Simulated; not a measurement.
# Work function of K(100): what the settings cost and change

How far do functional and pseudopotentials move the work function of K(100), and at what cost?

Calculated with an electronic-structure code; plane-wave DFT, PBE, built-in PAW, in the first sound run; inputs show where later runs differ.

### 1. Set-up

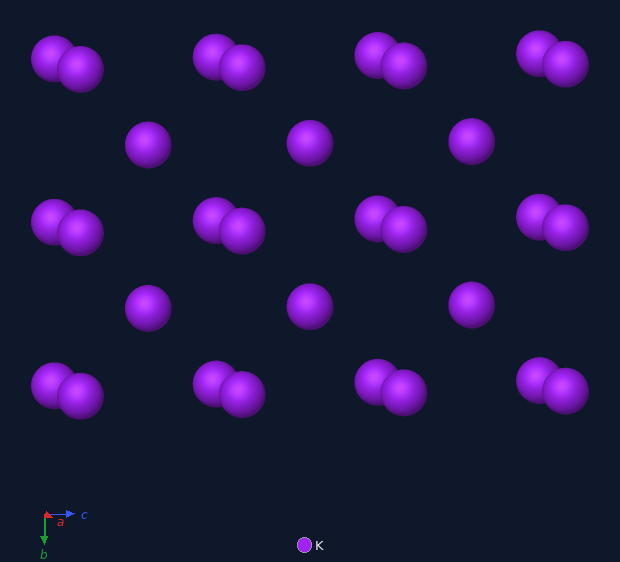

The cell as given, from the side, with the c axis across the page (potassium purple). 1×2×1 cells are drawn. Some periodic images of atoms are drawn too.

The cell holds 7 atoms: 7 K. Its edges and angles: a = 5.230 Å, b = 5.230 Å, c = 33.690 Å, α = 90.0°, β = 90.0°, γ = 90.0°. Vacuum lies along c.

### 2. Run, setting PBE, built-in PAW (420 eV)

A work function rests on the faint tail of the density, so the SCF threshold is tight. PBE on the default files comes first; the next runs keep the geometry and change functional or files, each at the cutoff that its files recommend; a relaxation and, for heavy metals, spin-orbit coupling close the ladder.

input.yaml

```yaml
crystal:
  lattice:
    - [5.23, 0.0, 0.0]
    - [0.0, 5.23, 0.0]
    - [0.0, 0.0, 33.69]
  atoms:
    - { symbol: K, position: [0.0, 0.0, 0.267141585] }
    - { symbol: K, position: [0.5, 0.5, 0.3447610567] }
    - { symbol: K, position: [0.0, 0.0, 0.4223805283] }
    - { symbol: K, position: [0.5, 0.5, 0.5] }
    - { symbol: K, position: [0.0, 0.0, 0.5776194717] }
    - { symbol: K, position: [0.5, 0.5, 0.6552389433] }
    - { symbol: K, position: [0.0, 0.0, 0.732858415] }
kpoints:
  mp_grid: { grid: [8, 8, 1] }
hamiltonian:
  xc: pbe
scf:
  occupations: { method: fermi_dirac, width: 0.1 }
  convergence: { dr2_threshold: 1.0e-09 }
efield:
  axis: 3
  dipole_correction: true
  ramp_position: 0.97
  ramp_width: 0.06
output:
  write_potential: true
  write_density: true
  volumetric_format: npy
  elf: true
```

Run with:

```console
> dft run input.yaml --threads 2 --pin off --max-ram 3072MiB --backend cpu --events-out ev --progress --plain --runs-dir out
```

Numbers of over 12 decimals in the logs are rounded to 6 here.

What it wrote:

```text
Engine: dft, aarch64-unknown-linux-gnu
Pseudopotentials: kind: paw
Pseudopotential: K, paw, valence charge 9, recommended cutoff 420 eV (normal), K.paw
Functional definition: PBE
  parameter kappa = 0.804
  parameter beta = 0.066725
  exchange = pbe_x(kappa = kappa, mu = beta*pi^2/3)
  correlation = pbe_c(beta = beta)
Crystal: 7 atoms, lattice volume = 921.519 Å³
Basis set: ecut = 420 eV, 18073 PW (Γ)
Bands: 39, of which v1, the nominal top of the filled ones, is band 32 counted from 1 (31 counted from 0)
Symmetry: 8 space group operations
k-points: 15 of 64
Non-local potential: K, projectors of the file, l = 0: 3, l = 1: 2, l = 2: 2
PAW form: soft (Blöchl's): semilocal exchange-correlation on the pseudo side does not see the compensation charge
PAW one-centre angular grid: K, 110 points (default); XC on 64 Gauss nodes
Initial density: superposition of atomic densities (neutral atoms: chi_scale 0, normalization atom), corrected by the library's trained network
Initial wavefunctions: pseudopotential atomic-orbital guess
Functional: x = pbe(κ = 0.804, μ = 0.219515), c = pbe(β = 0.066725)
SCF iter   1: F=—  HF=-10764.177750 eV  |F-HF|=—  |Δ(HF+E_count)|=         —  Δρ=3.66e-4  dr2=1.78e-2  ethr=1.77e-3  p=0.000 e·Å  D=2.48e-14 V/Å  ΔV_dip=-0.00 eV  dr2_dipole=7.68e-9  V_vac-E_F(+/−)=2.25/2.25 eV  ⟨swp⟩=12.8  Hψ=3042  notcnv=0
efield: sawtooth ramp at fractional position 0.9700 (set: `efield.ramp_position`, or a place that a band, a saddle search or an elastic batch's reference lends), width 0.0600; the density the first Hamiltonian is built on has a dipole p = 0.000 e·Å; the dipole correction subtracts the counter field D = 2.48e-14 V/Å, which shifts the + side's vacuum level by -0.00 eV against the − side's; the planar-averaged density in the ramp window peaks in size at 5.1e-6 e/Å³
preconditioner: auto → LDOS  [metal: Δε(μ)=0.033 eV  Ē_g=1.797 eV  σ=0.100 eV  W_gap=0.08  n_scr=90 (ndim 8)  ℏωp=3.2 eV  f_vac=0.412  D(μ)=5.80/eV (n_scr^D=10)  β→1.0]
SCF iter   2: F=—  HF=-10764.181639 eV  |F-HF|=—  |Δ(HF+E_count)|=   3.89e-3  Δρ=2.12e-4  dr2=1.14e-3  ethr=2.82e-5  p=-0.000 e·Å  D=-4.35e-6 V/Å  ΔV_dip=0.00 eV  dr2_dipole=1.28e-9  V_vac-E_F(+/−)=2.27/2.26 eV  ⟨swp⟩=3.1  Hψ=1134  notcnv=0
SCF iter   3: F=—  HF=-10764.181803 eV  |F-HF|=—  |Δ(HF+E_count)|=   1.63e-4  Δρ=2.18e-4  dr2=5.01e-4  ethr=1.82e-6  p=-0.000 e·Å  D=-5.29e-7 V/Å  ΔV_dip=0.00 eV  dr2_dipole=2.55e-10  V_vac-E_F(+/−)=2.26/2.26 eV  ⟨swp⟩=2.0  Hψ=981  notcnv=0
SCF iter   4: F=—  HF=-10764.181658 eV  |F-HF|=—  |Δ(HF+E_count)|=   1.45e-4  Δρ=2.29e-5  dr2=1.37e-5  ethr=7.96e-7  p=-0.000 e·Å  D=-4.78e-7 V/Å  ΔV_dip=0.00 eV  dr2_dipole=3.80e-11  V_vac-E_F(+/−)=2.26/2.26 eV  ⟨swp⟩=2.0  Hψ=952  notcnv=0
SCF iter   5: F=—  HF=-10764.181658 eV  |F-HF|=—  |Δ(HF+E_count)|=   2.42e-7  Δρ=8.85e-6  dr2=1.37e-6  ethr=2.18e-8  p=-0.000 e·Å  D=-1.14e-7 V/Å  ΔV_dip=0.00 eV  dr2_dipole=6.56e-13  V_vac-E_F(+/−)=2.26/2.26 eV  ⟨swp⟩=2.7  Hψ=1027  notcnv=0
SCF iter   6: F=—  HF=-10764.181605 eV  |F-HF|=—  |Δ(HF+E_count)|=   5.29e-5  Δρ=2.46e-6  dr2=1.43e-7  ethr=2.18e-9  p=-0.000 e·Å  D=-4.38e-8 V/Å  ΔV_dip=0.00 eV  dr2_dipole=1.44e-18  V_vac-E_F(+/−)=2.25/2.25 eV  ⟨swp⟩=2.1  Hψ=1068  notcnv=0
SCF iter   7: F=—  HF=-10764.181605 eV  |F-HF|=—  |Δ(HF+E_count)|=   1.87e-8  Δρ=5.18e-7  dr2=1.22e-8  ethr=2.28e-10  p=-0.000 e·Å  D=-1.27e-8 V/Å  ΔV_dip=0.00 eV  dr2_dipole=1.58e-13  V_vac-E_F(+/−)=2.25/2.25 eV  ⟨swp⟩=2.7  Hψ=1031  notcnv=0
SCF iter   8: F=—  HF=-10764.181605 eV  |F-HF|=—  |Δ(HF+E_count)|=   5.77e-9  Δρ=2.84e-7  dr2=1.29e-9  ethr=1.94e-11  p=-0.000 e·Å  D=-6.82e-9 V/Å  ΔV_dip=0.00 eV  dr2_dipole=4.93e-13  V_vac-E_F(+/−)=2.25/2.25 eV  ⟨swp⟩=2.6  Hψ=1057  notcnv=0
SCF iter   9: F=-10764.181605 eV  HF=-10764.181605 eV  |F-HF|=2.00e-10  |Δ(HF+E_count)|=  5.91e-10  Δρ=1.17e-7  dr2=3.39e-10  ethr=1.59e-12  p=-0.000 e·Å  D=-5.73e-9 V/Å  ΔV_dip=0.00 eV  dr2_dipole=2.53e-14  V_vac-E_F(+/−)=2.25/2.25 eV  ⟨swp⟩=8.9  Hψ=1630  notcnv=0
SCF 1 converged in 9 iterations: F = -10764.181605 eV  dr2 = 3.39e-10
  greatest PAW one-centre occupation: 0.988 electrons in one spin orbital (limit 2), on the K atom at site 4 (counted from 0), in its partial waves of l = 0
WARN: The output density's exchange-correlation potential varies sharply where the density is thin. Do not read a vacuum level from v_tot or v_xc, or from such a field of the output density. On a cell that repeats whose density bears no net charge and no dipole along the vacuum's axis use v_es (v_loc + v_h of the components); under efield.dipole_correction with no amplitude use v_es + v_field, which holds any externa [...]
SCF converged after 9 iterations
Free energy (F): -10764.181605 eV
Harris-Foulkes:  -10764.181605 eV  (|F-HF|=2.00e-10)
Internal energy: -10763.990709 eV  (E = F + TS)
E sigma→0 (E₀):  -10764.086157 eV
Entropy (-TS):   -0.190896 eV (-27.271 meV/atom)
Fermi energy:    0.039341 eV
Dipole field:    D = -0.000000 V/Å  (p = -0.000001 e·Å, saw-weighted, corrected)
Work function:   Φ+ = 2.2536 eV   Φ− = 2.2536 eV
Levels:          The Fermi level and band energies are counted from a zero that moves with the ramp; work functions are not
--- Per-component energies (eV) ---
  E_band       = -1113.294674
  E_kinetic    = 1765.180566
  E_local      = -20915.921071  (includes V_loc(G=0)·N_el)
  E_nonlocal   = 90.601866
  E_hartree    = 9644.945644
  E_xc         = -935.923365
  E_vxc        = -1140.770858  (∫ρ·V_xc dr)
  E_paw        = -5472.932901  (= ΣΔE_a)
  E_vpaw       = -202.274197  (= ΣTr[D̂ρ^β])
  E_aug_tail   = -0.000024  (compensation charges beyond the density's cutoff)
  E_efield     = 0.000000  (sawtooth field / dipole correction)
  E_vefield    = 0.000000  (∫n·V_field dr)
  E_ewald      = 5060.058575
  E_smearing   = -0.190896  (= −TS)
  E_closure    = -0.000000  (closes the sum)
  Σ components = -10764.181605   (vs F -10764.181605, Δ=0.00e0)
--- Band table (eV; the first three rows and the last of 15) ---
  k-point 0: bands = [... 28 lower, -2.0776, -1.7957, -1.3487, -0.7605, -0.1075, 0.5346, 1.1338, 1.6842, ... 3 higher]
  k-point 1: bands = [... 28 lower, -1.9790, -1.6992, -1.2556, -0.6718, -0.0238, 0.6121, 1.1983, 1.5476, ... 3 higher]
  k-point 2: bands = [... 28 lower, -1.6879, -1.4145, -0.9813, -0.4112, 0.2214, 0.8389, 0.9006, 1.1326, ... 3 higher]
  k-point 14: bands = [... 28 lower, 0.5510, 0.5823, 0.7741, 0.7741, 0.8090, 0.8991, 0.9304, 0.9304, ... 3 higher]
```

Wall time 59 s (2 threads of Arm Neoverse N1, shared host); peak memory 1.1 GiB.

The column dr2 measures how far the density is from self-consistency, as an energy; F and HF (Harris–Foulkes) agree once it is small.

This step gave:

```
energy at zero smearing   : -10764.0862 eV
work function, upper face : 2.254 eV
```

Running mean over 2.615 Å of the planar mean; the ramp of the sawtooth is left out. Electron's electrostatic potential energy less the Fermi level against z:

```
z (Å)  electron's electrostatic potential energy less the Fermi level (eV)
    4                                                                 2.25
    6                                                                 2.11
    8                                                               0.0217
   10                                                               -0.743
   12                                                               -0.688
   14                                                               -0.696
   16                                                               -0.708
   18                                                               -0.705
   20                                                               -0.697
   22                                                               -0.685
   24                                                               -0.759
   26                                                                0.578
   28                                                                 2.16
   30                                                                 2.25
```

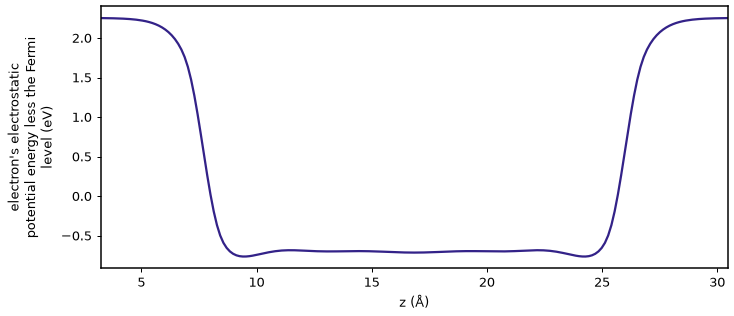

Electron's electrostatic potential energy less the Fermi level against z.

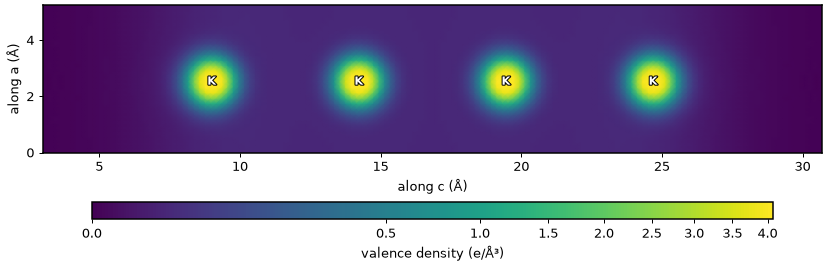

Valence density in the ca plane at fractional y = 0.000, with atoms of K within 0.2 Å of it. It is the smooth field of the valence electrons, not physical close to the nuclei. The map starts off the cell's origin, so that atoms lie inside it. The colour scale is stretched toward low values. The far vacuum is left out of the map.

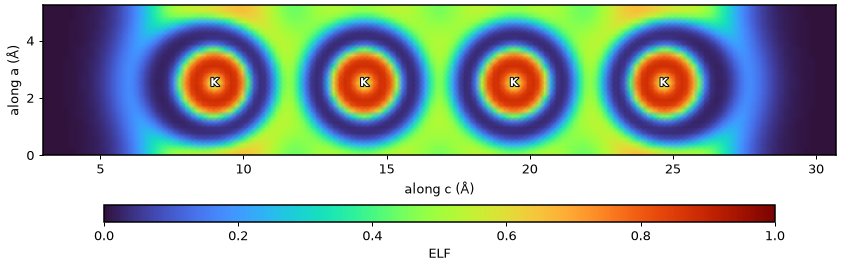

ELF in the ca plane at fractional y = 0.000, with atoms of K within 0.2 Å of it. It is the smooth field of the valence electrons, not physical close to the nuclei. The map starts off the cell's origin, so that atoms lie inside it. The far vacuum is left out of the map.

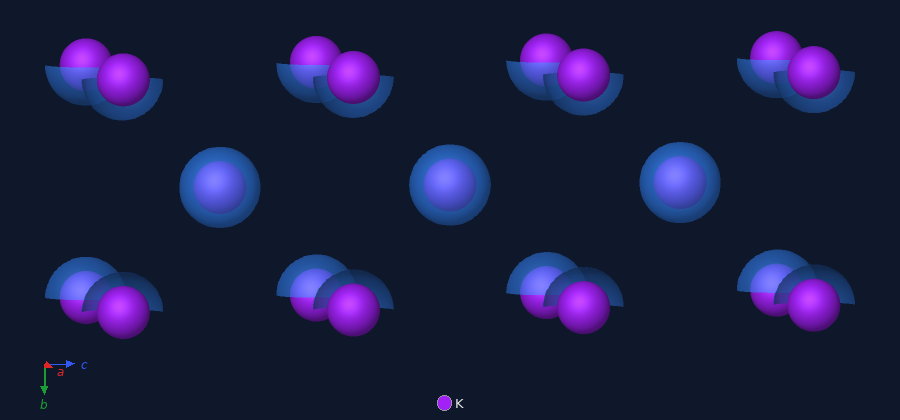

Surface of ELF = 0.8.

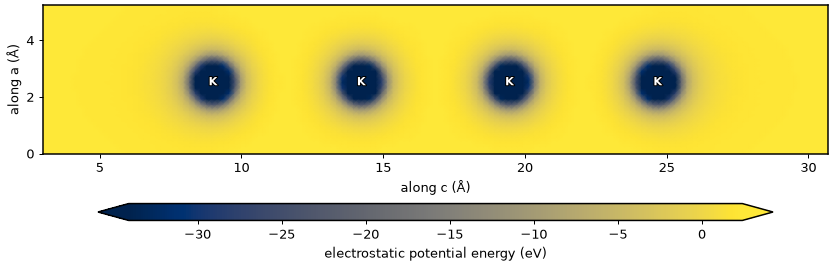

Electrostatic potential energy in the ca plane at fractional y = 0.000, with atoms of K within 0.2 Å of it. With pseudopotentials it is smooth inside the atoms' cores, unlike the true potential. The map starts off the cell's origin, so that atoms lie inside it. The far vacuum is left out of the map.

The work function is 2.254 eV.

### 3. Slab

This step: plane-wave DFT, LDA, built-in PAW.

input.yaml: that of step 2 with these lines changed.

```diff
@@ -16,3 +16,3 @@
 hamiltonian:
-  xc: pbe
+  xc: lda
 scf:
@@ -29,2 +29 @@
   volumetric_format: npy
-  elf: true
```

What it wrote:

```text
[...]
Crystal: 7 atoms, lattice volume = 921.519 Å³
Basis set: ecut = 420 eV, 18073 PW (Γ)
Bands: 39, of which v1, the nominal top of the filled ones, is band 32 counted from 1 (31 counted from 0)
Symmetry: 8 space group operations
k-points: 15 of 64
[...]
k-point 1: bands = [... 28 lower, -2.1474, -1.8669, -1.4205, -0.8310, -0.1733, 0.4717, 1.0585, 1.3974, ... 3 higher]
  k-point 2: bands = [... 28 lower, -1.8548, -1.5810, -1.1459, -0.5714, 0.0695, 0.6987, 0.7537, 0.9751, ... 3 higher]
  k-point 14: bands = [... 28 lower, 0.3535, 0.3851, 0.6174, 0.6557, 0.6557, 0.7115, 0.8043, 0.8043, ... 3 higher]
[key lines of the parts left out:]
SCF converged after 8 iterations
Free energy (F): -10473.288701 eV
Fermi energy:    -0.121087 eV
Dipole field:    D = -0.000000 V/Å  (p = -0.000000 e·Å, saw-weighted, corrected)
Work function:   Φ+ = 2.3740 eV   Φ− = 2.3741 eV
```

Elapsed: 57 s, on 2 threads; peak memory 1.1 GiB.

The work function is 2.374 eV, +0.120 eV from the run “PBE, built-in PAW (420 eV)”, at 0.96 times its CPU time.

### 4. Slab

This step: plane-wave DFT, PBEsol, built-in PAW.

input.yaml: that of step 3 with these lines changed.

```diff
@@ -16,3 +16,3 @@
 hamiltonian:
-  xc: lda
+  xc: pbesol
 scf:
```

What it wrote:

```text
[...]
Crystal: 7 atoms, lattice volume = 921.519 Å³
Basis set: ecut = 420 eV, 18073 PW (Γ)
Bands: 39, of which v1, the nominal top of the filled ones, is band 32 counted from 1 (31 counted from 0)
Symmetry: 8 space group operations
k-points: 15 of 64
[...]
k-point 1: bands = [... 28 lower, -2.0069, -1.7274, -1.2828, -0.6975, -0.0508, 0.5829, 1.1716, 1.5240, ... 3 higher]
  k-point 2: bands = [... 28 lower, -1.7158, -1.4428, -1.0087, -0.4370, 0.1945, 0.8095, 0.8735, 1.1049, ... 3 higher]
  k-point 14: bands = [... 28 lower, 0.5234, 0.5547, 0.7452, 0.7452, 0.7818, 0.8695, 0.9000, 0.9000, ... 3 higher]
[key lines of the parts left out:]
SCF converged after 9 iterations
Free energy (F): -10611.847794 eV
Fermi energy:    0.011985 eV
Dipole field:    D = 0.000000 V/Å  (p = 0.000001 e·Å, saw-weighted, corrected)
Work function:   Φ+ = 2.2607 eV   Φ− = 2.2607 eV
```

Run time: 59 s. Hardware: 2 threads; peak memory 1.1 GiB.

The work function is 2.261 eV, +0.007 eV from the run “PBE, built-in PAW (420 eV)”, at 0.99 times its CPU time.

### 5. Run

This step: plane-wave DFT, RPBE, built-in PAW.

input.yaml: that of step 4 with these lines changed.

```diff
@@ -16,3 +16,3 @@
 hamiltonian:
-  xc: pbesol
+  xc: rpbe
 scf:
```

What it wrote:

```text
[...]
Crystal: 7 atoms, lattice volume = 921.519 Å³
Basis set: ecut = 420 eV, 18073 PW (Γ)
Bands: 39, of which v1, the nominal top of the filled ones, is band 32 counted from 1 (31 counted from 0)
Symmetry: 8 space group operations
k-points: 15 of 64
[...]
k-point 1: bands = [... 28 lower, -1.8739, -1.5949, -1.1537, -0.5742, 0.0670, 0.6956, 1.2733, 1.6285, ... 3 higher]
  k-point 2: bands = [... 28 lower, -1.5842, -1.3113, -0.8800, -0.3136, 0.3128, 0.9205, 0.9868, 1.2270, ... 3 higher]
  k-point 14: bands = [... 28 lower, 0.6693, 0.7006, 0.8459, 0.8459, 0.9222, 1.0065, 1.0065, 1.0102, ... 3 higher]
[key lines of the parts left out:]
SCF converged after 9 iterations
Free energy (F): -10794.296092 eV
Fermi energy:    0.136041 eV
Dipole field:    D = -0.000000 V/Å  (p = -0.000000 e·Å, saw-weighted, corrected)
Work function:   Φ+ = 2.1873 eV   Φ− = 2.1873 eV
```

Elapsed: 63 s, on 2 threads; peak memory 1.1 GiB; 2.1 min of CPU time.

The work function is 2.187 eV, -0.066 eV from the run “PBE, built-in PAW (420 eV)”, at 1.1 times its CPU time.

### 6. Run

This step: plane-wave DFT, r2SCAN, built-in PAW.

input.yaml: that of step 5 with these lines changed.

```diff
@@ -16,3 +16,3 @@
 hamiltonian:
-  xc: rpbe
+  xc: r2scan
 scf:
```

What it wrote:

```text
[...]
Crystal: 7 atoms, lattice volume = 921.519 Å³
Basis set: ecut = 500 eV, 23503 PW (Γ), exchange–correlation on 160×160×1000 points (64 copies of the dense FFT grid, shifted against one another)
Bands: 39, of which v1, the nominal top of the filled ones, is band 32 counted from 1 (31 counted from 0)
Symmetry: 8 space group operations
k-points: 15 of 64
[...]
k-point 1: bands = [... 28 lower, -2.0705, -1.7725, -1.3007, -0.6792, -0.0029, 0.6568, 1.2884, 1.6869, ... 3 higher]
  k-point 2: bands = [... 28 lower, -1.7604, -1.4684, -1.0062, -0.3969, 0.2648, 0.8921, 0.9789, 1.2638, ... 3 higher]
  k-point 14: bands = [... 28 lower, 0.7180, 0.7522, 0.7815, 0.7815, 0.9618, 0.9618, 0.9775, 1.0665, ... 3 higher]
[key lines of the parts left out:]
SCF converged after 10 iterations
Free energy (F): -10796.992067 eV
Fermi energy:    0.084208 eV
Dipole field:    D = 0.000000 V/Å  (p = 0.000000 e·Å, saw-weighted, corrected)
Work function:   Φ+ = 2.2319 eV   Φ− = 2.2319 eV
```

Elapsed: 2.5 min, on 2 threads; peak memory 2.5 GiB.

The work function is 2.232 eV, -0.022 eV from the run “PBE, built-in PAW (420 eV)”, at 2.5 times its CPU time.

### 7. Run

This step: plane-wave DFT, PBE, JTH PAW.

input.yaml: that of step 6 with these lines changed.

```diff
@@ -16,3 +16,4 @@
 hamiltonian:
-  xc: r2scan
+  xc: pbe
+  pseudopotentials: { kind: paw, source: jth }
 scf:
```

What it wrote:

```text
[...]
k-point 1: bands = [... 28 lower, -1.9728, -1.6929, -1.2491, -0.6651, -0.0169, 0.6193, 1.2058, 1.5558, ... 3 higher]
  k-point 2: bands = [... 28 lower, -1.6817, -1.4082, -0.9748, -0.4044, 0.2284, 0.8461, 0.9081, 1.1402, ... 3 higher]
  k-point 14: bands = [... 28 lower, 0.5591, 0.5904, 0.7804, 0.7804, 0.8169, 0.9069, 0.9370, 0.9370, ... 3 higher]
[key lines of the parts left out:]
SCF converged after 11 iterations
Free energy (F): -10762.727082 eV
Fermi energy:    0.046275 eV
Dipole field:    D = -0.000000 V/Å  (p = -0.000000 e·Å, saw-weighted, corrected)
Work function:   Φ+ = 2.2535 eV   Φ− = 2.2535 eV
```

Wall time 2.5 min (2 threads); peak memory 2 GiB; 5 min of CPU time.

The work function is 2.254 eV, -0.000 eV from the run “PBE, built-in PAW (420 eV)”, at 2.5 times its CPU time.

### 8. Run

This step: plane-wave DFT, PBE, norm-conserving.

input.yaml: that of step 7 with these lines changed.

```diff
@@ -17,3 +17,3 @@
   xc: pbe
-  pseudopotentials: { kind: paw, source: jth }
+  pseudopotentials: { kind: nc }
 scf:
```

What it wrote:

```text
[...]
Crystal: 7 atoms, lattice volume = 921.519 Å³
Basis set: ecut = 850 eV, 51921 PW (Γ)
Bands: 39, of which v1, the nominal top of the filled ones, is band 32 counted from 1 (31 counted from 0)
Symmetry: 8 space group operations
k-points: 15 of 64
[...]
k-point 1: bands = [... 28 lower, -1.9533, -1.6736, -1.2300, -0.6461, 0.0019, 0.6378, 1.2240, 1.5734, ... 3 higher]
  k-point 2: bands = [... 28 lower, -1.6623, -1.3889, -0.9557, -0.3855, 0.2471, 0.8646, 0.9263, 1.1583, ... 3 higher]
  k-point 14: bands = [... 28 lower, 0.5767, 0.6080, 0.7997, 0.7997, 0.8346, 0.9248, 0.9560, 0.9560, ... 3 higher]
[key lines of the parts left out:]
SCF converged after 10 iterations
Free energy (F): -5383.285617 eV
Fermi energy:    0.064986 eV
Dipole field:    D = -0.000001 V/Å  (p = -0.000003 e·Å, saw-weighted, corrected)
Work function:   Φ+ = 2.2534 eV   Φ− = 2.2534 eV
```

Run time: 3.2 min. Hardware: 2 threads; peak memory 2.5 GiB.

The work function is 2.253 eV, -0.000 eV from the run “PBE, built-in PAW (420 eV)”, at 3.2 times its CPU time.

[end of part 1 of 2]

[Logs are printed without paths, hosts, clocks, repeated set-up lines and the standing remarks that a program may print on its own settings, such as how far it seeks lower states.]

[Hosts, paths, dates, database ids (printed as entryN), source tags and the programs' standing remarks are cut or masked in the printed files.]

[Maps of the electrostatic potential energy from the program leave out the sawtooth potential of an applied field or a dipole correction, so their vacuum need not be flat; planar profiles and work functions include it.]
